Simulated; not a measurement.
# Simulated STM of Mo(100)-p(2x2)-Sb, bridge site

Aim: Tersoff-Hamann images and vacuum spectra of Mo(100)-p(2x2)-Sb, bridge site.

Program: an electronic-structure code. Level of theory: plane-wave DFT, LDA, built-in PAW, in the first sound run; inputs show where later runs differ. Results are calculated unless marked as measured.

## 1. Set-up

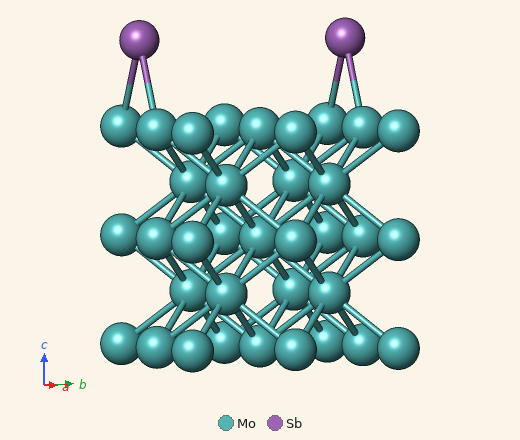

Start, viewed from the side, with the c axis up; molybdenum teal, antimony purple. Some periodic images of atoms are drawn too.

The cell holds 21 atoms: 20 Mo and 1 Sb. Cell: a = 6.300 Å, b = 6.300 Å, c = 25.839 Å, α = 90.0°, β = 90.0°, γ = 90.0°. Vacuum lies along c.

## 2. Relaxation

The structure is relaxed first, because levels and dipoles at a surface follow the positions of the outer atoms.

input.yaml reads:

```yaml
crystal:
  lattice:
    - [6.3, 0.0, 0.0]
    - [0.0, 6.3, 0.0]
    - [0.0, 0.0, 25.839226457]
  atoms:
    - { symbol: Mo, position: [0.0, 0.0, 0.328957216] }
    - { symbol: Mo, position: [0.0, 0.5, 0.328957216] }
    - { symbol: Mo, position: [0.5, 0.0, 0.328957216] }
    - { symbol: Mo, position: [0.5, 0.5, 0.328957216] }
    - { symbol: Mo, position: [0.25, 0.25, 0.3899110531] }
    - { symbol: Mo, position: [0.25, 0.75, 0.3899110531] }
    - { symbol: Mo, position: [0.75, 0.25, 0.3899110531] }
    - { symbol: Mo, position: [0.75, 0.75, 0.3899110531] }
    - { symbol: Mo, position: [0.0, 0.0, 0.4508648902] }
    - { symbol: Mo, position: [0.0, 0.5, 0.4508648902] }
    - { symbol: Mo, position: [0.5, 0.0, 0.4508648902] }
    - { symbol: Mo, position: [0.5, 0.5, 0.4508648902] }
    - { symbol: Mo, position: [0.25, 0.25, 0.5118187273] }
    - { symbol: Mo, position: [0.25, 0.75, 0.5118187273] }
    - { symbol: Mo, position: [0.75, 0.25, 0.5118187273] }
    - { symbol: Mo, position: [0.75, 0.75, 0.5118187273] }
    - { symbol: Mo, position: [0.0, 0.0, 0.5727725644] }
    - { symbol: Mo, position: [0.0, 0.5, 0.5727725644] }
    - { symbol: Mo, position: [0.5, 0.0, 0.5727725644] }
    - { symbol: Mo, position: [0.5, 0.5, 0.5727725644] }
    - { symbol: Sb, position: [0.25, 0.0, 0.671042784] }
kpoints:
  mp_grid: { grid: [5, 5, 1] }
hamiltonian:
  xc: lda
scf:
  occupations: { method: fermi_dirac, width: 0.1 }
  convergence: { dr2_threshold: 1.0e-08 }
efield:
  axis: 3
  dipole_correction: true
  ramp_position: 0.97
  ramp_width: 0.06
relax:
  f_tol: 0.015
  max_steps: 90
  constraints: [{ sites: [0, 1, 2, 3, 4, 5, 6, 7] }]
output:
  write_potential: true
  write_density: true
  volumetric_format: npy
```

Started as:

```bash
dft run input.yaml --threads 4 --pin off --max-ram 12288MiB --backend cpu --events-out ev --progress --plain --runs-dir out
```

Numbers of over 12 decimals in the logs are rounded to 6 here.

Log:

```text
Engine: dft, aarch64-unknown-linux-gnu
Pseudopotentials: kind: paw
Pseudopotential: Mo, paw, valence charge 14, recommended cutoff 420 eV (normal), Mo.paw
Pseudopotential: Sb, paw, valence charge 15, recommended cutoff 420 eV (normal), Sb.paw
Functional definition: SPW92
  exchange = slater_x
  correlation = pw_c
Crystal: 21 atoms, lattice volume = 1025.559 Å³
Basis set: ecut = 420 eV, 20059 PW (Γ)
Bands: 177, of which v1, the nominal top of the filled ones, is band 148 counted from 1 (147 counted from 0)
Symmetry: 4 space group operations
Space group: Pmm2 (ITA 25), of the structure as read, at distance tolerance 1.0e-4 Å
k-points: 9 of 25
Non-local potential: Mo, projectors of the file, l = 0: 3, l = 1: 2, l = 2: 2, l = 3: 1
Non-local potential: Sb, projectors of the file, l = 0: 2, l = 1: 2, l = 2: 2, l = 3: 2
PAW form: soft (Blöchl's): semilocal exchange-correlation on the pseudo side does not see the compensation charge
PAW frozen core: Mo, regenerated for the run's functional, and the local potential with it (the file was generated under x = pbe(κ = 0.804, μ = 0.219515), c = pbe(β = 0.066725))
PAW frozen core: Sb, regenerated for the run's functional, and the local potential with it (the file was generated under x = pbe(κ = 0.804, μ = 0.219515), c = pbe(β = 0.066725))
PAW one-centre angular grid: Mo, 590 points (default); XC on 64 Gauss nodes
PAW one-centre angular grid: Sb, 590 points (default); XC on 64 Gauss nodes
Initial density: superposition of atomic densities (neutral atoms: chi_scale 0, normalization atom), corrected by the library's trained network
Initial wavefunctions: pseudopotential atomic-orbital guess
Functional: x = slater, c = lda
SCF iter   1: F=—  HF=-103173.488979 eV  |F-HF|=—  |Δ(HF+E_count)|=         —  Δρ=9.08e-3  dr2=4.52e0  ethr=1.77e-3  p=-0.065 e·Å  D=-1.15e-2 V/Å  ΔV_dip=0.30 eV  dr2_dipole=3.13e-1  V_vac-E_F(+/−)=4.59/4.29 eV  ⟨swp⟩=10.2  Hψ=7921  notcnv=0
efield: sawtooth ramp at fractional position 0.9700 (set: `efield.ramp_position`, or a place that a band, a saddle search or an elastic batch's reference lends), width 0.0600; the density the first Hamiltonian is built on has a dipole p = -0.065 e·Å; the dipole correction subtracts the counter field D = -1.15e-2 V/Å, which shifts the + side's vacuum level by +0.30 eV against the − side's; the planar-averaged density in the ramp window peaks in size at 1.3e-5 e/Å³
preconditioner: auto → LDOS  [metal: Δε(μ)=0.003 eV  Ē_g=3.586 eV  σ=0.100 eV  W_gap=0.01  n_scr=174 (ndim 8)  ℏωp=13.0 eV  f_vac=0.572  D(μ)=26.82/eV (n_scr^D=156)  β→1.0]
SCF iter   2: F=—  HF=-103173.290027 eV  |F-HF|=—  |Δ(HF+E_count)|=   1.99e-1  Δρ=5.39e-3  dr2=7.84e-1  ethr=1.53e-3  p=-0.195 e·Å  D=-3.43e-2 V/Å  ΔV_dip=0.89 eV  dr2_dipole=1.23e-1  V_vac-E_F(+/−)=5.15/4.26 eV  ⟨swp⟩=2.2  Hψ=2228  notcnv=0
SCF iter   3: F=—  HF=-103173.223359 eV  |F-HF|=—  |Δ(HF+E_count)|=   6.67e-2  Δρ=1.94e-3  dr2=7.68e-2  ethr=2.66e-4  p=-0.157 e·Å  D=-2.76e-2 V/Å  ΔV_dip=0.71 eV  dr2_dipole=5.08e-6  V_vac-E_F(+/−)=4.99/4.28 eV  ⟨swp⟩=2.3  Hψ=2326  notcnv=0
SCF iter   4: F=—  HF=-103173.215754 eV  |F-HF|=—  |Δ(HF+E_count)|=   7.61e-3  Δρ=4.05e-4  dr2=5.96e-3  ethr=2.60e-5  p=-0.157 e·Å  D=-2.78e-2 V/Å  ΔV_dip=0.72 eV  dr2_dipole=1.44e-4  V_vac-E_F(+/−)=5.00/4.28 eV  ⟨swp⟩=2.0  Hψ=2254  notcnv=0
SCF iter   5: F=—  HF=-103173.215493 eV  |F-HF|=—  |Δ(HF+E_count)|=   2.61e-4  Δρ=1.02e-4  dr2=3.47e-4  ethr=2.02e-6  p=-0.157 e·Å  D=-2.78e-2 V/Å  ΔV_dip=0.72 eV  dr2_dipole=9.38e-5  V_vac-E_F(+/−)=5.01/4.29 eV  ⟨swp⟩=2.0  Hψ=2104  notcnv=0
SCF iter   6: F=—  HF=-103173.215490 eV  |F-HF|=—  |Δ(HF+E_count)|=   2.56e-6  Δρ=3.18e-5  dr2=3.45e-5  ethr=1.18e-7  p=-0.156 e·Å  D=-2.76e-2 V/Å  ΔV_dip=0.71 eV  dr2_dipole=4.95e-6  V_vac-E_F(+/−)=5.01/4.29 eV  ⟨swp⟩=2.2  Hψ=2292  notcnv=0
SCF iter   7: F=—  HF=-103173.215489 eV  |F-HF|=—  |Δ(HF+E_count)|=   1.14e-6  Δρ=1.29e-5  dr2=6.14e-6  ethr=1.17e-8  p=-0.156 e·Å  D=-2.75e-2 V/Å  ΔV_dip=0.71 eV  dr2_dipole=4.84e-7  V_vac-E_F(+/−)=5.01/4.30 eV  ⟨swp⟩=2.1  Hψ=2204  notcnv=0
SCF iter   8: F=—  HF=-103173.214970 eV  |F-HF|=—  |Δ(HF+E_count)|=   5.20e-4  Δρ=4.73e-6  dr2=7.37e-7  ethr=2.08e-9  p=-0.156 e·Å  D=-2.74e-2 V/Å  ΔV_dip=0.71 eV  dr2_dipole=6.64e-9  V_vac-E_F(+/−)=5.01/4.30 eV  ⟨swp⟩=2.4  Hψ=2249  notcnv=0
SCF iter   9: F=—  HF=-103173.214970 eV  |F-HF|=—  |Δ(HF+E_count)|=   3.49e-7  Δρ=2.46e-6  dr2=2.43e-7  ethr=2.50e-10  p=-0.155 e·Å  D=-2.74e-2 V/Å  ΔV_dip=0.71 eV  dr2_dipole=2.49e-9  V_vac-E_F(+/−)=5.01/4.30 eV  ⟨swp⟩=3.6  Hψ=3127  notcnv=0
SCF iter  10: F=—  HF=-103173.214970 eV  |F-HF|=—  |Δ(HF+E_count)|=  7.13e-10  Δρ=8.89e-7  dr2=4.72e-8  ethr=8.23e-11  p=-0.155 e·Å  D=-2.74e-2 V/Å  ΔV_dip=0.71 eV  dr2_dipole=7.70e-10  V_vac-E_F(+/−)=5.01/4.30 eV  ⟨swp⟩=2.7  Hψ=2807  notcnv=0
SCF iter  11: F=-103173.214970 eV  HF=-103173.214970 eV  |F-HF|=1.21e-9  |Δ(HF+E_count)|=   1.59e-9  Δρ=3.51e-7  dr2=3.24e-9  ethr=3.39e-12  p=-0.155 e·Å  D=-2.74e-2 V/Å  ΔV_dip=0.71 eV  dr2_dipole=8.18e-11  V_vac-E_F(+/−)=5.01/4.30 eV  ⟨swp⟩=10.7  Hψ=11015  notcnv=0
SCF 1 converged in 11 iterations: F = -103173.214970 eV  dr2 = 3.24e-9
  greatest PAW one-centre occupation: 0.999 electrons in one spin orbital (limit 2), on the Mo atom at site 15 (counted from 0), in its partial waves of l = 0
relax step   1: F+E_penalty+E_count = -103173.21496994 eV  Δ(F+E_penalty+E_count) = +0.000e0 eV  max|allowed force component| = 2.935e0 eV/Å  Δτ_max = 0.0000 Å  (11 SCF iters, accepted)
Initial density: handed on by an earlier stage of this run
Initial wavefunctions: those handed on with the density
iter 1 solved again at ethr=6.80e-4 eV; its pass at ethr=3.10e-3 eV (dr2=2.01e0 eV) is discarded
SCF iter   1: F=—  HF=-103174.220560 eV  |F-HF|=—  |Δ(HF+E_count)|=         —  Δρ=6.28e-3  dr2=2.30e0  ethr=6.80e-4  p=-0.155 e·Å  D=-2.74e-2 V/Å  ΔV_dip=0.71 eV  dr2_dipole=5.26e-1  V_vac-E_F(+/−)=5.02/4.31 eV  ⟨swp⟩=1.6  Hψ=5044  notcnv=0
efield: sawtooth ramp at fractional position 0.9700 (set: `efield.ramp_position`, or a place that a band, a saddle search or an elastic batch's reference lends), width 0.0600; the density the first Hamiltonian is built on has a dipole p = -0.155 e·Å; the dipole correction subtracts the counter field D = -2.74e-2 V/Å, which shifts the + side's vacuum level by +0.71 eV against the − side's; the planar-averaged density in the ramp window peaks in size at 1.4e-6 e/Å³
[...]
SCF iter   1: F=—  HF=-103175.024152 eV  |F-HF|=—  |Δ(HF+E_count)|=         —  Δρ=1.81e-4  dr2=3.64e-4  ethr=6.42e-6  p=-0.131 e·Å  D=-2.31e-2 V/Å  ΔV_dip=0.60 eV  dr2_dipole=1.11e-5  V_vac-E_F(+/−)=4.91/4.31 eV  ⟨swp⟩=2.0  Hψ=2159  notcnv=0
efield: sawtooth ramp at fractional position 0.9700 (set: `efield.ramp_position`, or a place that a band, a saddle search or an elastic batch's reference lends), width 0.0600; the density the first Hamiltonian is built on has a dipole p = -0.131 e·Å; the dipole correction subtracts the counter field D = -2.31e-2 V/Å, which shifts the + side's vacuum level by +0.60 eV against the − side's; the planar-averaged density in the ramp window peaks in size at 2.0e-6 e/Å³
preconditioner: auto → LDOS  [metal: Δε(μ)=0.015 eV  Ē_g=3.803 eV  σ=0.100 eV  W_gap=0.04  n_scr=174 (ndim 8)  ℏωp=13.0 eV  f_vac=0.590  D(μ)=22.82/eV (n_scr^D=124)  β→1.0]
SCF iter   2: F=—  HF=-103175.024117 eV  |F-HF|=—  |Δ(HF+E_count)|=   3.50e-5  Δρ=8.41e-5  dr2=1.59e-4  ethr=1.23e-7  p=-0.131 e·Å  D=-2.31e-2 V/Å  ΔV_dip=0.60 eV  dr2_dipole=6.62e-7  V_vac-E_F(+/−)=4.91/4.31 eV  ⟨swp⟩=3.2  Hψ=3282  notcnv=0
SCF iter   3: F=—  HF=-103175.024103 eV  |F-HF|=—  |Δ(HF+E_count)|=   1.40e-5  Δρ=3.00e-5  dr2=2.34e-5  ethr=5.39e-8  p=-0.131 e·Å  D=-2.31e-2 V/Å  ΔV_dip=0.60 eV  dr2_dipole=1.74e-7  V_vac-E_F(+/−)=4.91/4.31 eV  ⟨swp⟩=2.4  Hψ=2597  notcnv=0
SCF iter   4: F=—  HF=-103175.023585 eV  |F-HF|=—  |Δ(HF+E_count)|=   5.18e-4  Δρ=5.72e-6  dr2=5.56e-7  ethr=7.94e-9  p=-0.131 e·Å  D=-2.31e-2 V/Å  ΔV_dip=0.60 eV  dr2_dipole=4.38e-9  V_vac-E_F(+/−)=4.91/4.31 eV  ⟨swp⟩=2.6  Hψ=2494  notcnv=0
SCF iter   5: F=—  HF=-103175.023585 eV  |F-HF|=—  |Δ(HF+E_count)|=   6.72e-8  Δρ=1.54e-6  dr2=4.90e-8  ethr=1.89e-10  p=-0.131 e·Å  D=-2.31e-2 V/Å  ΔV_dip=0.60 eV  dr2_dipole=3.16e-11  V_vac-E_F(+/−)=4.91/4.31 eV  ⟨swp⟩=3.0  Hψ=3089  notcnv=0
SCF iter   6: F=-103175.023585 eV  HF=-103175.023585 eV  |F-HF|=1.46e-11  |Δ(HF+E_count)|=   1.65e-8  Δρ=5.44e-7  dr2=5.47e-9  ethr=3.39e-12  p=-0.131 e·Å  D=-2.31e-2 V/Å  ΔV_dip=0.60 eV  dr2_dipole=2.94e-11  V_vac-E_F(+/−)=4.91/4.31 eV  ⟨swp⟩=10.4  Hψ=11714  notcnv=0
SCF 12 converged in 6 iterations: F = -103175.023585 eV  dr2 = 5.47e-9
relax step  12: F+E_penalty+E_count = -103175.02358495 eV  Δ(F+E_penalty+E_count) = -6.743e-5 eV  max|allowed force component| = 6.804e-3 eV/Å  Δτ_max = 0.0039 Å  (6 SCF iters, accepted)
NSCF: frozen V_eff on 9 k-points
the band table was solved once a step of the walk had ended and its energy, with any forces and stress, was formed, with the checks that follow a solve (6078 applications of the Hamiltonian). They found nothing against the state; the energy, forces and stress were not computed again (output.eigenvalues in the input reference)
WARN: The output density's exchange-correlation potential varies sharply where the density is thin. Do not read a vacuum level from v_tot or v_xc, or from such a field of the output density. On a cell that repeats whose density bears no net charge and no dipole along the vacuum's axis use v_es (v_loc + v_h of the components); under efield.dipole_correction with no amplitude use v_es + v_field, which holds any externa [...]
SCF converged after 6 iterations
Free energy (F): -103175.023585 eV
Harris-Foulkes:  -103175.023585 eV  (|F-HF|=1.46e-11)
Internal energy: -103174.289686 eV  (E = F + TS)
E sigma→0 (E₀):  -103174.656636 eV
Entropy (-TS):   -0.733899 eV (-34.948 meV/atom)
Fermi energy:    3.569428 eV
Dipole field:    D = -0.023096 V/Å  (p = -0.130899 e·Å, saw-weighted, corrected)
Work function:   Φ+ = 4.9072 eV   Φ− = 4.3104 eV
Levels:          The Fermi level and band energies are counted from a zero that moves with the ramp; work functions are not
--- Per-component energies (eV) ---
  E_band       = -6171.854564
  E_kinetic    = 9018.943923
  E_local      = -414164.064310  (includes V_loc(G=0)·N_el)
  E_nonlocal   = 3340.103905
  E_hartree    = 201867.536252
  E_xc         = -3765.588601
  E_vxc        = -4643.509264  (∫ρ·V_xc dr)
  E_paw        = -66219.567511  (= ΣΔE_a)
  E_vpaw       = -3450.966288  (= ΣTr[D̂ρ^β])
  E_aug_tail   = 0.000606  (compensation charges beyond the density's cutoff)
  E_efield     = 0.001512  (sawtooth field / dipole correction)
  E_vefield    = -7.434357  (∫n·V_field dr)
  E_ewald      = 166738.329391
  E_core_change = 10.015148  (= ΣΔE_core)
  E_smearing   = -0.733899  (= −TS)
  E_closure    = 0.000000  (closes the sum)
  Σ components = -103175.023585   (vs F -103175.023585, Δ=0.00e0)
--- Forces (eV/Å), atoms counted from 1 ---
  atom   1  Mo     0.02207801     0.00000000     1.66771625
  atom   2  Mo    -0.00358624     0.00000000     1.72023835
  atom   3  Mo    -0.02207801     0.00000000     1.66771625
  atom   4  Mo     0.00358624     0.00000000     1.72023835
  atom   5  Mo     0.00000000     0.01845375    -1.69458988
  atom   6  Mo     0.00000000    -0.01845375    -1.69458988
  atom   7  Mo     0.00000000    -0.02629875    -1.69413854
  atom   8  Mo     0.00000000     0.02629875    -1.69413854
  atom   9  Mo    -0.00207743     0.00000000    -0.00026082
  atom  10  Mo     0.00185345     0.00000000    -0.00046094
  atom  11  Mo     0.00207743     0.00000000    -0.00026082
  atom  12  Mo    -0.00185345     0.00000000    -0.00046094
  atom  13  Mo     0.00000000    -0.00153182     0.00190615
  atom  14  Mo     0.00000000     0.00153182     0.00190615
  atom  15  Mo     0.00000000     0.00419025    -0.00306641
  atom  16  Mo     0.00000000    -0.00419025    -0.00306641
  atom  17  Mo     0.00538450     0.00000000     0.00397480
  atom  18  Mo     0.00009335     0.00000000     0.00216561
  atom  19  Mo    -0.00538450     0.00000000     0.00397480
  atom  20  Mo    -0.00009335     0.00000000     0.00216561
  atom  21  Sb     0.00000000     0.00000000    -0.00680400
  max |Σ_I F_I| component: 1.65e-4 eV/Å
--- Band table (eV; the first three rows and the last of 9) ---
  k-point 0: bands = [... 144 lower, 3.3986, 3.4843, 3.4932, 3.6550, 3.7858, 3.8806, 3.9219, 4.2464, ... 25 higher]
  k-point 1: bands = [... 144 lower, 3.5069, 3.5820, 3.5969, 3.6809, 3.8006, 3.8235, 3.8680, 4.1499, ... 25 higher]
  k-point 2: bands = [... 144 lower, 3.4260, 3.4529, 3.5015, 3.5995, 3.7242, 3.9052, 3.9298, 3.9608, ... 25 higher]
  k-point 8: bands = [... 144 lower, 3.1600, 3.2464, 3.2839, 3.3584, 3.5064, 3.5212, 3.5545, 3.5892, ... 25 higher]
--- Relaxed structure (12 steps of the walk, 11 accepted, 0 SCFs on fresh bases) ---
  F+E_penalty+E_count = -103175.02358495 eV   max|allowed force component| = 6.804e-3 eV/Å
  atoms:
    - { symbol: Mo, position: [0.0, 0.0, 0.328957216] }
    - { symbol: Mo, position: [0.0, 0.500000, 0.328957216] }
    - { symbol: Mo, position: [0.500000, 0.0, 0.328957216] }
    - { symbol: Mo, position: [0.500000, 0.500000, 0.328957216] }
    - { symbol: Mo, position: [0.250000, 0.250000, 0.389911] }
    - { symbol: Mo, position: [0.250000, 0.750000, 0.389911] }
    - { symbol: Mo, position: [0.750000, 0.250000, 0.389911] }
    - { symbol: Mo, position: [0.750000, 0.750000, 0.389911] }
    - { symbol: Mo, position: [-0.00148291, 0.0, 0.447537] }
    - { symbol: Mo, position: [-0.000812333, 0.500000, 0.448341] }
    - { symbol: Mo, position: [0.501483, 0.0, 0.447537] }
    - { symbol: Mo, position: [0.500812, 0.500000, 0.448341] }
    - { symbol: Mo, position: [0.250000, 0.247515, 0.508441] }
    - { symbol: Mo, position: [0.250000, 0.752485, 0.508441] }
    - { symbol: Mo, position: [0.750000, 0.254658, 0.509594] }
    - { symbol: Mo, position: [0.750000, 0.745342, 0.509594] }
    - { symbol: Mo, position: [-0.019377, 0.0, 0.562977] }
    - { symbol: Mo, position: [0.037134, 0.500000, 0.564589] }
    - { symbol: Mo, position: [0.519377, 0.0, 0.562977] }
    - { symbol: Mo, position: [0.462866, 0.500000, 0.564589] }
    - { symbol: Sb, position: [0.250000, 0.0, 0.641298] }
```

Wall time 13 min (4 threads of Arm Neoverse V1, shared host); peak memory 3.6 GiB; 52 min of CPU time.

The steps of the relaxation:

| step | energy less that of the first step (eV) | largest force component (eV/Å) |
| --- | --- | --- |
| 1 | 0.0000 | 2.9354 |
| 2 | -0.9193 | 2.3430 |
| 3 | -1.3644 | 1.1159 |
| 4 | -1.6542 | 0.3557 |
| 5 | -1.7680 | 0.2905 |
| 6 | -1.7931 | 0.1964 |
| 7 | -1.8013 | 0.0752 |
| 8 | -1.8050 | 0.0769 |
| 9 | -1.8081 | 0.0444 |
| 10 | -1.8061 | 0.1134 |
| 11 | -1.8085 | 0.0152 |
| 12 | -1.8086 | 0.0068 |

Relaxation step 10 was tried and not accepted.

Forces are held to the 4 operations that the run works with; a distortion that breaks them can't arise in this run.

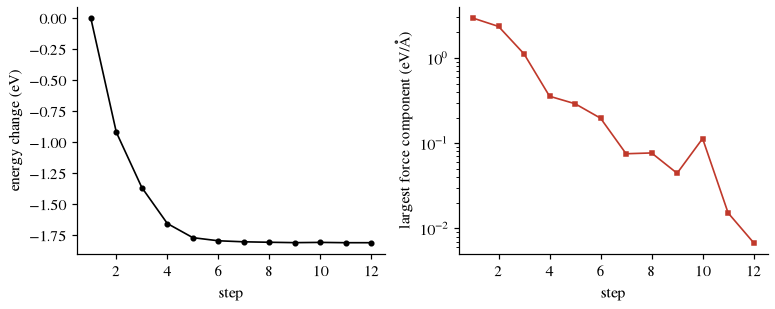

Energy and largest force along the relaxation.

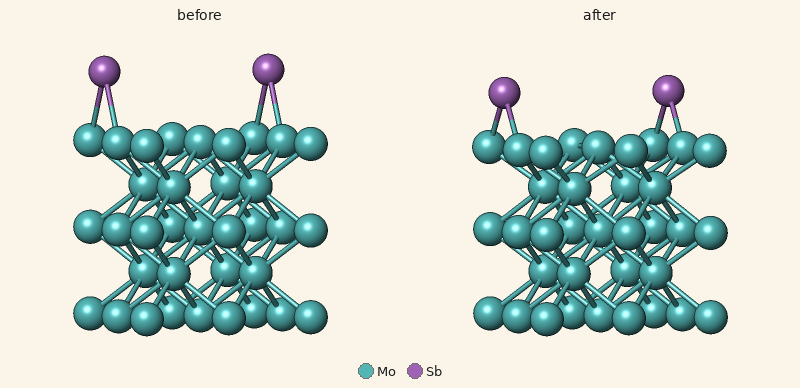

Before and after, at one scale.

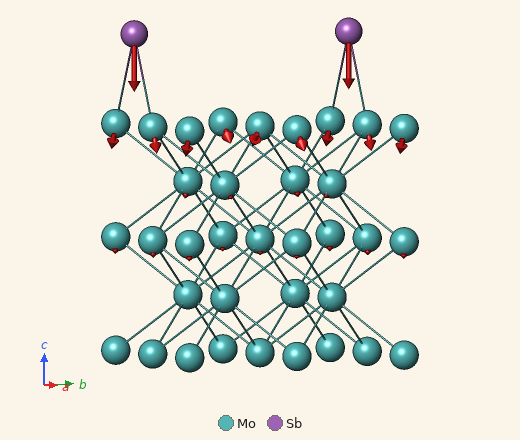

Displacements in the relaxation, exaggerated; the longest in the cell stands for 0.77 Å. Some periodic images of atoms are drawn too.

The atoms that moved most (Å):

| atom | dx | dy | dz | length |
| --- | --- | --- | --- | --- |
| Sb21 | 0.000 | 0.000 | -0.769 | 0.769 |
| Mo20 | -0.234 | 0.000 | -0.211 | 0.315 |
| Mo18 | 0.234 | 0.000 | -0.211 | 0.315 |
| Mo17 | -0.122 | 0.000 | -0.253 | 0.281 |
| Mo19 | 0.122 | 0.000 | -0.253 | 0.281 |
| Mo13 | 0.000 | -0.016 | -0.087 | 0.089 |
| Mo14 | 0.000 | 0.016 | -0.087 | 0.089 |
| Mo11 | 0.009 | 0.000 | -0.086 | 0.086 |

This step gave:

- energy at zero smearing: -103174.6566 eV
- work function, upper face: 4.907 eV
- work function, lower face: 4.310 eV
- dipole along the normal: -0.1309 e·Å
- step between the vacuum levels: 0.5968 eV

The relaxation took 12 steps and lowered the energy by 1.8 eV; the largest force on the free atoms ends at 0.0068 eV/Å.

The work function of the upper face is 4.91 eV.

(Part 1 of 3 ends here.)

[Logs are printed without paths, hosts, clocks, repeated set-up lines and the standing remarks that a program may print on its own settings, such as how far it seeks lower states.]

[Hosts, paths, dates, database ids (printed as entryN), source tags and the programs' standing remarks are cut or masked in the printed files.]
